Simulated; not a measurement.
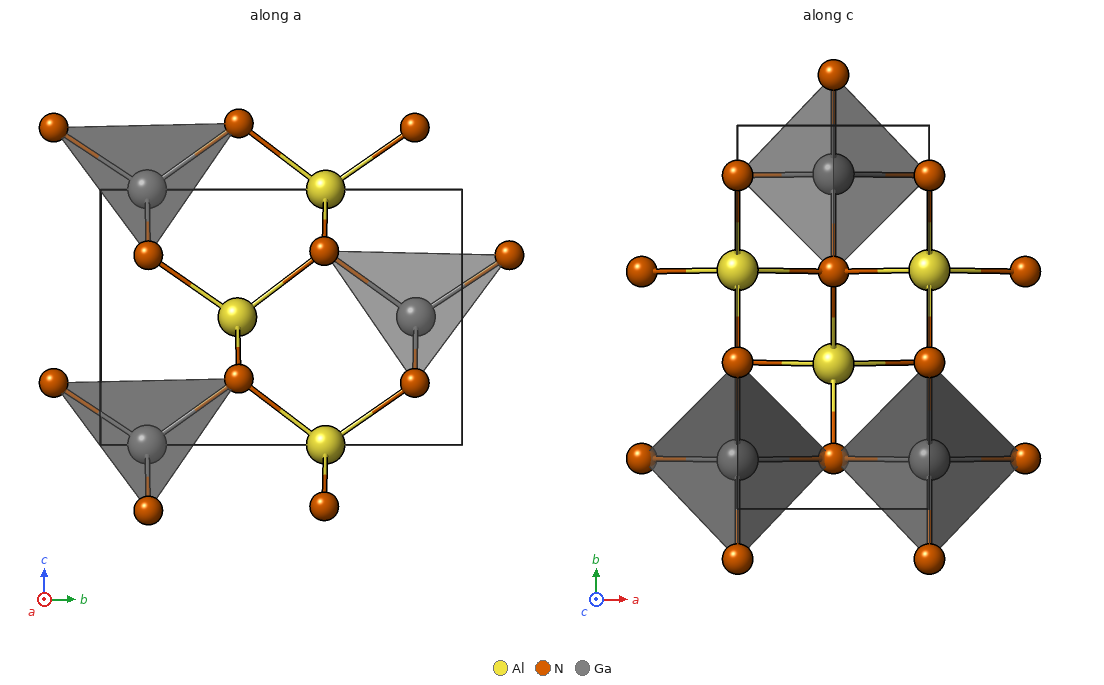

The figure gives a polyhedral picture of the atoms, viewed along the a axis and along the c axis. One conventional unit cell is outlined, and atoms on its boundary appear in each equivalent place. A few atoms beyond the faces are included.

AlGaN$_{2}$, space group Pmn2_1 (No. 31), a = 3.13 Å, b = 6.27 Å, c = 4.43 Å, α = 90.00°, β = 90.00°, γ = 90.00°.

Setup: difference of finished runs, DFT, r2SCAN, plane waves, PAW; an energy cutoff of 500 eV.

Question: Does it come out as a metal, or with a gap?

Answer: An insulator at this level, with a gap of 3.23 eV.

It goes back to a structure type filled with these elements by a generator (whether the compound takes this form wasn't checked). Earlier steps of the study, as a rule a relaxation of our own, may have changed the cell and positions, so they can lie some per cent off the listed ones. A calculation with the program used it as input.
